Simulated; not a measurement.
## As2N: band-structure calculation

- system: As2N (C2, 6 atoms in the cell)
- method: DFT with PBE, PAW plane waves, no spin polarisation

The structure is a generated one, with these elements put on the sites of a known structure type; it need not be a known phase. It belongs to a series of runs on one base structure; here: semilocal partner. Figures and captions count atoms from 1; the log counts them from 0 in places.

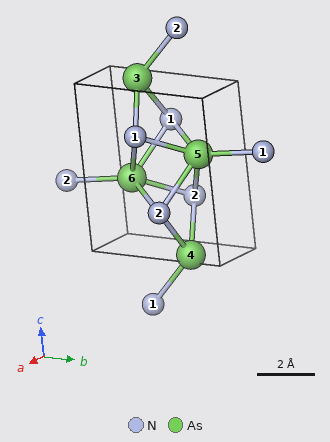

The structure (ball-and-stick view of the cell of the calculation, seen slightly off an axis; bonded neighbours outside the cell are drawn too; atoms are numbered from 1 in the order of the input).

### The input
```yaml
crystal:
  lattice:
    - [0.0, 3.140818, 0.0]
    - [4.314818, -1.570409, 0.0]
    - [-0.714365, 1.570409, -6.402825]
  atoms:
    - { symbol: "N", position: [0.8452, 0.3922, 0.7018] }
    - { symbol: "N", position: [0.1548, 0.6078, 0.2982] }
    - { symbol: As, position: [0.1665, 0.2568, 0.9688] }
    - { symbol: As, position: [0.8785, 0.7432, 0.0312] }
    - { symbol: As, position: [0.5933, 0.8021, 0.6067] }
    - { symbol: As, position: [0.3979, 0.1979, 0.3933] }
  symmetry: { tolerance: 0.0003 }
kpoints:
  mp_grid: { grid: [9, 6, 4], shift: [0, 0, 0] }
  band_path:
    path:
      - [0.41282445, -0.70641223, 0.70641223]
      - [0.0, -0.5, 0.5]
      - [0.0, 0.0, 0.0]
      - [0.0, -0.5, 0.0]
      - [0.46302136, -0.73151068, 0.23151068]
    npoints: 13
magnetization:
  spin_polarized: false
scf:
  occupations: { method: fermi_dirac }
  lower_state_search: "off"
  max_iter: 200
hamiltonian:
  pseudopotentials: { kind: paw }
  xc: pbe
basis:
  ecutwfc: 420
  fft_grid_basis: typed
output:
  forces: true
  stress: true
  eigenvalues: true
  bader: true
  populations: true
  elf: true
  write_potential: true
  volumetric_format: npy
  dos:
    e_range: [-12, 8]
    de: 0.05
    projected: { site_lists: { As: [As], "N": ["N"] } }
checkpoint:
  read: saved_state
```

### What the program printed
```
Warning: crystal.symmetry: narrowed to the stabiliser of the k-point mesh — unitary ops 2 → 1; excluded 1 operation that carries a point of the 9×6×4 mesh (shift [0, 0, 0]) off the mesh (the run samples exactly the mesh kpoints.mp_grid names, as under crystal.symmetry.detect: false, and its converged state has the mesh's symmetry, not the crystal's; ε∞, the Born charges and the force constants of a linear response (`dielectric:` by the response, `phonons.method: dfpt`) are averaged over those of the crystal's operations that the state keeps within a tolerance, where `mesh_tensors`, `unaveraged_element` or `gamma_mean_max_change_ev_ang2` stands beside them; a row that `dielectric.field_direction` solves alone is averaged likewise, with nothing beside; a Γ-centred mesh of equal divisions is mapped onto itself by every operation and keeps the whole group, as does a half-shifted one under kpoints.further_shifts: images)
Warning: checkpoint.read: basis.xc_grid differs: saved 1, current 2 (points along each axis for each point of the dense box; where the key is left out runs that use forces, runs that use the stress, dielectric runs by a finite field, finite-displacement phonons, runs of phonons.displacement_patterns under a GGA or a meta-GGA, phonons by method: dfpt, dielectric runs by the response, runs on support functions, runs on PAW files under a meta-GGA or a hybrid on one, runs at kind: all_electron or under a hybrid on a GGA, runs under a text's formulas of a gradient, and runs on PAW files that evaluate rPW86 or Becke's exchange or LYP's correlation can take a finer level, which can go by the root key accuracy; a number is taken as typed: the saved number, typed, holds this deck to the state's level, where the deck is accepted there); the SCF iterates at this deck's level from the saved density; a trajectory continued from that state goes on on another energy surface; basis.xc_grid: 1, typed and accepted, keeps it on the saved one
Engine: dft, x86_64-unknown-linux-gnu
Pseudopotentials: kind: paw
Pseudopotential: N, paw, valence charge 5, recommended cutoff 420 eV (normal), N.paw
Pseudopotential: As, paw, valence charge 15, recommended cutoff 420 eV (normal), As.paw
Functional definition: PBE
  parameter kappa = 0.804
  parameter beta = 0.06672455060314922
  exchange = pbe_x(kappa = kappa, mu = beta*pi^2/3)
  correlation = pbe_c(beta = beta)
Crystal: 6 atoms, lattice volume = 86.771 Å³
Basis set: ecut = 420 eV, 1693 PW (Γ), exchange–correlation on 48×64×90 points (8 copies of the dense FFT grid, shifted against one another)
Bands: 42, of which v1, the nominal top of the filled ones, is band 35 counted from 1 (34 counted from 0)
Symmetry: 1 space group operations
k-points: 110 of 216 (time reversal used)
Non-local potential: N, projectors of the file, l = 0: 2, l = 1: 2, l = 2: 1
Non-local potential: As, projectors of the file, l = 0: 2, l = 1: 2, l = 2: 3, l = 3: 1
PAW form: soft (Blöchl's): semilocal exchange-correlation on the pseudo side does not see the compensation charge
PAW one-centre angular grid: N, 110 points (default); XC on 64 Gauss nodes
PAW one-centre angular grid: As, 590 points (default); XC on 64 Gauss nodes
Initial density: read from a saved state, or passed on in memory by an earlier SCF of this step, an earlier step, the calling program or the single point that the run made first
Initial wavefunctions: pseudopotential atomic-orbital guess
Functional: x = pbe(κ = 0.804, μ = 0.2195149727645171), c = pbe(β = 0.06672455060314922)
iter 1 solved again at ethr=9.26e-6 eV; its pass at ethr=3.10e-3 eV (dr2=6.48e-3 eV) is discarded
SCF iter   1: F=—  HF=-20184.015581 eV  |F-HF|=—  |Δ(HF+E_count)|=         —  Δρ=2.71e-3  dr2=6.23e-3  ethr=9.26e-6  ⟨swp⟩=1.1  Hψ=22337  notcnv=0
preconditioner: auto → Kerker (q_TF=auto, 2.632 Å⁻¹)  [metal: Δε(μ)=0.001 eV  Ē_g=8.958 eV  σ=0.100 eV  W_gap=0.00  n_scr=26 (ndim 8)  ℏωp=21.8 eV  f_vac=0.000  D(μ)=2.93/eV (n_scr^D=20)]
SCF iter   2: F=—  HF=-20184.015166 eV  |F-HF|=—  |Δ(HF+E_count)|=   4.14e-4  Δρ=1.47e-3  dr2=2.13e-3  ethr=8.90e-6  ⟨swp⟩=1.0  Hψ=4620  notcnv=0
SCF iter   3: F=—  HF=-20184.014909 eV  |F-HF|=—  |Δ(HF+E_count)|=   2.58e-4  Δρ=2.07e-4  dr2=4.09e-5  ethr=3.04e-6  ⟨swp⟩=1.9  Hψ=5039  notcnv=0
SCF iter   4: F=—  HF=-20184.014866 eV  |F-HF|=—  |Δ(HF+E_count)|=   4.31e-5  Δρ=6.58e-5  dr2=5.43e-6  ethr=5.84e-8  ⟨swp⟩=2.0  Hψ=8472  notcnv=0
SCF iter   5: F=—  HF=-20184.014859 eV  |F-HF|=—  |Δ(HF+E_count)|=   6.91e-6  Δρ=3.11e-5  dr2=8.63e-7  ethr=7.76e-9  ⟨swp⟩=2.0  Hψ=8476  notcnv=0
SCF iter   6: F=-20184.014859 eV  HF=-20184.014859 eV  |F-HF|=4.65e-8  |Δ(HF+E_count)|=   1.36e-7  Δρ=8.09e-6  dr2=7.14e-8  ethr=1.43e-10  ⟨swp⟩=5.5  Hψ=29385  notcnv=0
SCF 1 converged in 6 iterations: F = -20184.014859 eV  dr2 = 7.14e-8
  greatest PAW one-centre occupation: 0.999 electrons in one spin orbital (limit 2), on the As atom at site 3 (counted from 0), in its partial waves of l = 2
```

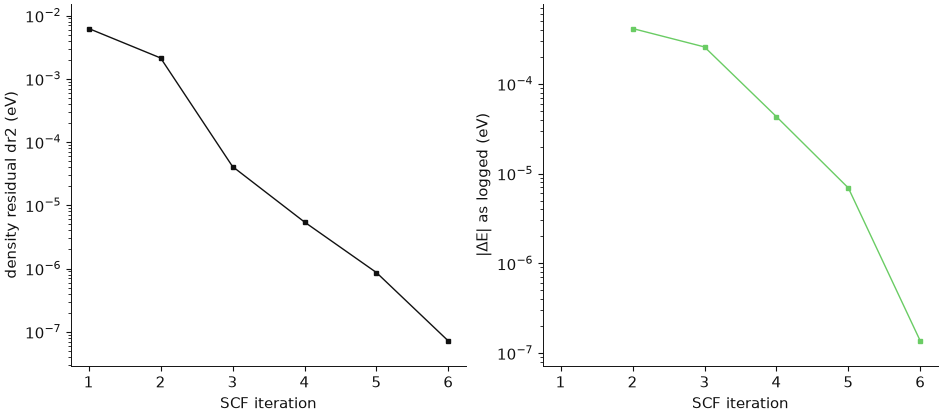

Convergence of the self-consistent field: density residual dr2 and size of the energy change against the SCF iteration. The residual falls at every step.

```
NSCF: frozen V_eff on 53 k-points
SCF converged after 6 iterations
Free energy (F): -20184.014859 eV
Harris-Foulkes:  -20184.014859 eV  (|F-HF|=4.65e-8)
Internal energy: -20183.918132 eV  (E = F + TS)
E sigma→0 (E₀):  -20183.966496 eV
Entropy (-TS):   -0.096727 eV (-16.121 meV/atom)
Fermi energy:    12.615306 eV
--- Per-component energies (eV) ---
  E_band       = -782.508966
  E_kinetic    = 656.245710
  E_local      = -6079.016478  (includes V_loc(G=0)·N_el)
  E_nonlocal   = -2589.449628
  E_hartree    = 3397.988504
  E_xc         = -435.384170
  E_vxc        = -467.225283  (∫ρ·V_xc dr)
  E_paw        = -7587.489573  (= ΣΔE_a)
  E_vpaw       = 900.955689  (= ΣTr[D̂ρ^β])
  E_aug_tail   = 0.000191  (compensation charges beyond the density's cutoff)
  E_ewald      = -7546.812688
  E_smearing   = -0.096727  (= −TS)
  E_closure    = -0.000000  (closes the sum)
  Σ components = -20184.014859   (vs F -20184.014859, Δ=0.00e0)
--- Forces (eV/Å), atoms counted from 1 ---
  atom   1  N     -0.06855215    -0.16240395    -0.26823761
  atom   2  N      0.07003714    -0.15975983     0.25719172
  atom   3  As     1.81312492     0.10930121     0.96323595
  atom   4  As    -1.81549609     0.08377420    -0.95495092
  atom   5  As    -0.38060658     0.08162180     0.13886311
  atom   6  As     0.38149383     0.04746395    -0.13611920
  max |Σ_I F_I| component: 1.70e-5 eV/Å
--- Stress (GPa, compression-positive) ---
       14.465745       0.038382      -0.134440
        0.038381      -1.201505       0.155305
       -0.134441       0.155305      -0.913527
  P = ⅓ Tr σ = 4.1169 GPa (41.169 kbar)
--- Band table (eV; the first three rows and the last of 110) ---
  k-point 0: bands = ["-24.0358", "-23.9818", "-23.9726", "-23.9675", "-23.9620", "-23.9558", "-23.9511", "-23.9342", "-23.9302", "-23.9269", "-23.9198", "-23.9183", "-23.9118", "-23.9110", "-23.9043", "-23.9025", "-23.8815", "-23.8788", "-23.8780", "-23.8380", "-4.4168", "-1.8073", "-1.2298", "2.0904", "3.0393", "4.7912", "6.5655", "6.7078", "8.8742", "9.2594", "10.0018", "10.5759", "10.6542", "11.7462", "12.6837", "13.9646", "14.0679", "14.2584", "15.1270", "16.0542", "16.4740", "16.9139"]
  k-point 1: bands = ["-24.0358", "-23.9818", "-23.9720", "-23.9676", "-23.9632", "-23.9558", "-23.9502", "-23.9342", "-23.9305", "-23.9262", "-23.9200", "-23.9193", "-23.9111", "-23.9101", "-23.9052", "-23.9025", "-23.8816", "-23.8787", "-23.8780", "-23.8380", "-4.2255", "-2.7488", "-0.2131", "2.0225", "3.1610", "4.5477", "6.2053", "7.2066", "7.5827", "9.2271", "10.2899", "10.9662", "11.2976", "12.0146", "13.3954", "13.6605", "13.7047", "14.6891", "14.8973", "15.5262", "16.1444", "16.8780"]
  k-point 2: bands = ["-24.0358", "-23.9818", "-23.9713", "-23.9676", "-23.9644", "-23.9559", "-23.9494", "-23.9343", "-23.9307", "-23.9252", "-23.9211", "-23.9196", "-23.9110", "-23.9076", "-23.9073", "-23.9025", "-23.8816", "-23.8786", "-23.8780", "-23.8381", "-3.7076", "-3.6059", "0.4754", "1.9025", "3.2985", "4.3526", "5.9014", "6.6952", "7.9748", "8.8852", "10.1671", "11.1501", "11.7467", "12.7825", "13.6387", "13.6453", "14.2795", "14.5186", "14.7791", "14.9863", "15.3560", "16.6075"]
  k-point 109: bands = ["-24.0406", "-23.9792", "-23.9709", "-23.9681", "-23.9666", "-23.9565", "-23.9469", "-23.9406", "-23.9362", "-23.9214", "-23.9189", "-23.9176", "-23.9168", "-23.9105", "-23.8974", "-23.8891", "-23.8863", "-23.8801", "-23.8652", "-23.8168", "-1.8071", "-1.6115", "0.5300", "1.2351", "3.2764", "3.8158", "6.2030", "6.9665", "7.2905", "7.6405", "7.9018", "9.0490", "9.4709", "10.5662", "11.8124", "12.1601", "13.0362", "13.5813", "14.7533", "15.3984", "15.7363", "16.3041"]
--- Löwdin populations: 6 sites ---
  site symbol       q [e]
     0      N      5.6387
     1      N      5.6386
     2     As     14.6361
     3     As     14.6358
     4     As     14.5604
     5     As     14.5611
  spilling = 0.004704 (of n_electrons = 70.000000)
--- Bader charges: 6 sites ---
  site symbol  charge [e]  shift [e]
     0      N     -0.8878     0.0010
     1      N     -0.8876     0.0010
     2     As      0.3674     0.0006
     3     As      0.3674     0.0006
     4     As      0.5207     0.0003
     5     As      0.5199     0.0003
  estimated error of the sums over rays = 3.6e-4 e
```

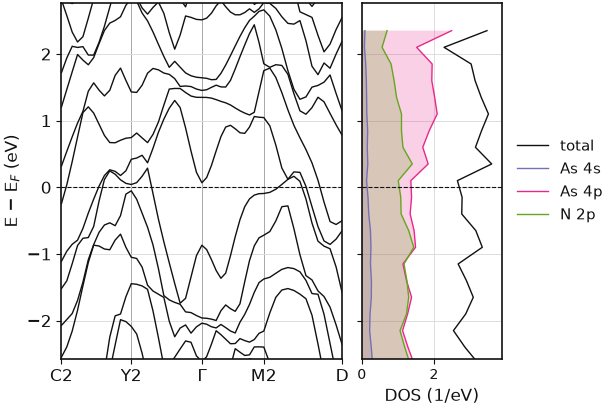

Band structure along C2–Y2–Γ–M2–D and density of states (projected on Löwdin-orthogonalised atomic shells), with energies from the Fermi level. Bands cross the Fermi level: a metal at this level of theory.

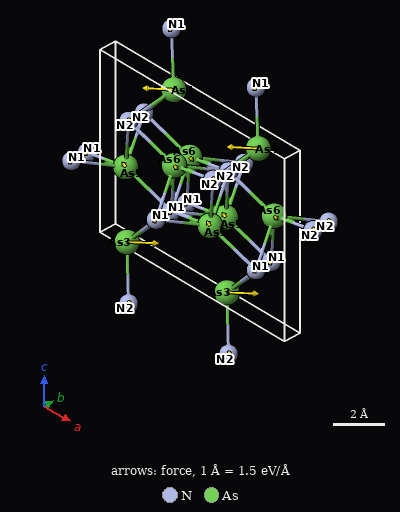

Forces on the atoms as yellow arrows (ball-and-stick view of the cell 2 times as large as that of the calculation, set on its symmetry axes, seen slightly off an axis; bonded neighbours outside the cell are drawn too; atoms are numbered from 1 in the order of the input). The largest act on As3 (2.06 eV/Å); As4 (2.05 eV/Å). The geometry is not a stationary point of this energy.

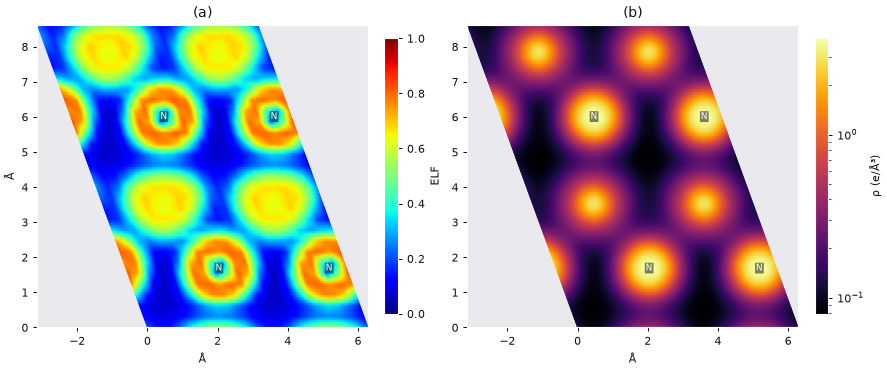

(a) electron localisation function; (b) valence pseudo-density on the plane of lattice vectors 1 and 2 of the input at fractional height 0.702 along vector 3, 2 × 2 cells, interpolated from points about 0.3 Å apart. The plane passes within 0.2 Å of N sites. The density in this plane falls to 0.08 e/Å³ at its lowest. The fields are smooth PAW fields, not the true ones close to the nuclei.

### Summary

```tsv
quantity	value
outcome	converged
space group (tolerance 0.01 Å)	C2 (5)
electrons treated	70
free energy	−20184.0149 eV
Fermi energy	12.615 eV
pressure	4.12 GPa
electronic character	metal
largest force (length of the vector)	2.056 eV/Å
hardware	1 thread of an x86-64 CPU, shared host
wall time	63 s
peak memory	0.63 GiB
```

Warnings of the run: the k-point mesh lowers the symmetry that the run can use.
